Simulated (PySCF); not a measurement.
**C$_{3}$H$_{10}$OSn (SnH2Me(OEt)): density, localisation and related maps**

```yaml
atoms:
  - { symbol: Sn, position_ang: [0.7456, 1.3610, 0.4818] }
  - { symbol: H, position_ang: [0.7199, 1.3152, 2.2022] }
  - { symbol: H, position_ang: [2.3628, 1.3321, -0.1069] }
  - { symbol: C, position_ang: [-0.4488, 2.9187, -0.3588] }
  - { symbol: H, position_ang: [-0.0885, 3.9026, -0.0280] }
  - { symbol: H, position_ang: [-1.4911, 2.7864, -0.0386] }
  - { symbol: H, position_ang: [-0.3990, 2.8645, -1.4548] }
  - { symbol: O, position_ang: [-0.1567, -0.2987, -0.1620] }
  - { symbol: C, position_ang: [0.2927, -1.5662, 0.2218] }
  - { symbol: C, position_ang: [-0.6253, -2.6175, -0.3644] }
  - { symbol: H, position_ang: [1.3320, -1.7549, -0.1250] }
  - { symbol: H, position_ang: [0.3145, -1.6778, 1.3278] }
  - { symbol: H, position_ang: [-0.3015, -3.6314, -0.0823] }
  - { symbol: H, position_ang: [-1.6548, -2.4653, -0.0065] }
  - { symbol: H, position_ang: [-0.6348, -2.5448, -1.4624] }
```

Geometry: PBE0-D3(BJ)/def2-SVP; core potentials replace the inner electrons of Sn.

Computed with wB97X-D/def2-SVPD, SCF density, gas phase, scalar-relativistic core potentials on the heavy atoms (PySCF 2.14.0).

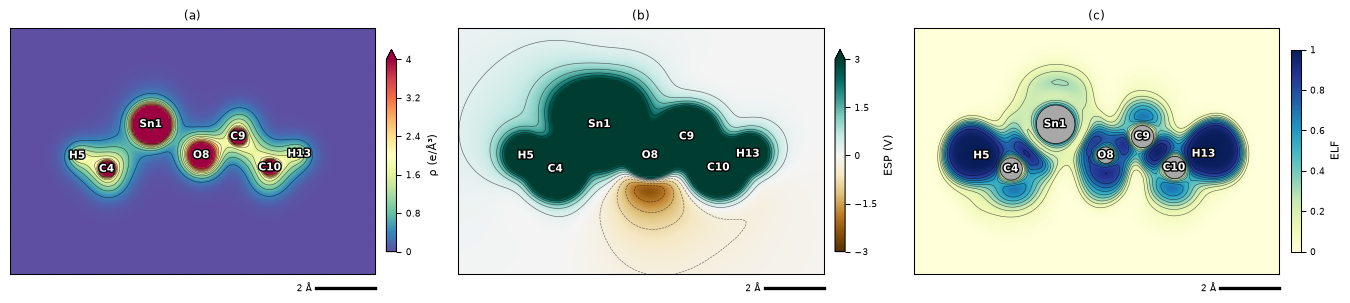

Figure 1. (a) electron density; (b) electrostatic potential; (c) electron localisation function on the plane of atoms C4, Sn1 and O8. Grey discs cover the atomic cores in the ELF map.

### What do the fields say about this system?

- Atoms in the plane: Sn, C, H and O.
- C–O (1.40 Å): ρ at the midpoint is about 2.1 e/Å³, with its minimum of 1.8 e/Å³ about 0.5 Å from C; the ELF peaks at about 0.90 between the atoms, as expected for a shared but strongly polarised pair.
- C–C (1.51 Å): the density is about 1.7 e/Å³ at the midpoint; the ELF peaks at about 0.95 between the atoms, as expected for localised, covalent bonding.
- Sn–O (2.00 Å): ρ is about 0.7 e/Å³ halfway; the ELF peaks at about 0.85 in the valence shell of O, 0.6 Å from its nucleus, and drops to about 0.10 between the two atoms.
- C–Sn (2.14 Å): ρ is about 0.71 e/Å³ halfway; the ELF peaks at about 0.90 in the valence shell of C, 0.7 Å from its nucleus, and drops to about 0.20 between the two atoms.
- C–H (1.10 Å): ρ at the midpoint is about 1.9 e/Å³; the ELF climbs to about 1 towards the hydrogen, as it does in any bond to H (an ordinary covalent bond to hydrogen).
- The ELF also peaks beside O8, away from the bonds: lone-pair regions.
- In this plane, outside the dense part of the molecule, the potential is most negative (−2.4 V) near O8.

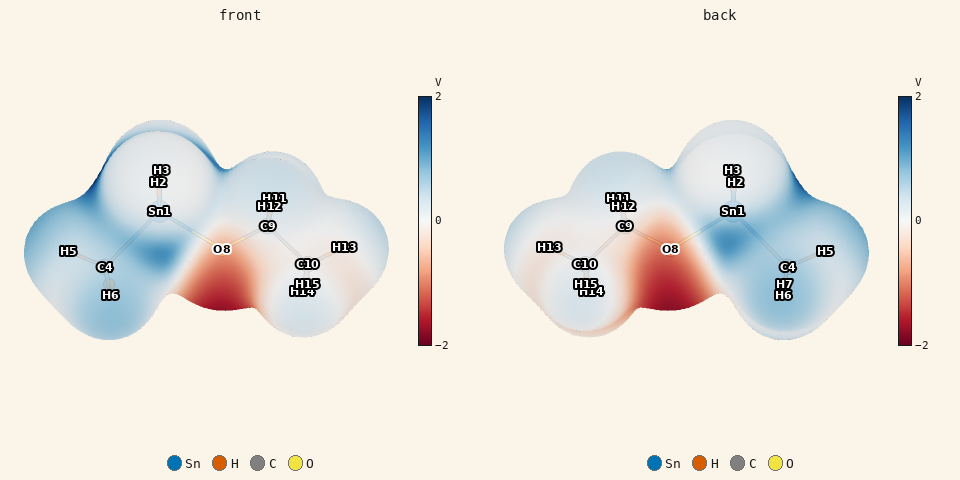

Figure 2. The electrostatic potential painted on the density surface at 0.002 e/bohr³, seen from the front and from behind; red is negative and blue positive.

### Which sites attract a positive test charge, and which a negative one?

A positive charge is drawn to the negative regions and a negative charge to the positive ones. The most negative region (about −1.7 V) lies over O8, the most positive (about +1.9 V) over Sn1. O8 is a likely acceptor of a hydrogen bond.

### What dipole moment does the calculation give?

Its dipole moment is 1.55 D.

Timing: the TDDFT wB97X-D/def2-SVPD run behind this (15 atoms in its input) took 3.9 min on one thread of AMD EPYC, with a peak memory of 1.1 GiB. The host was shared with other jobs.
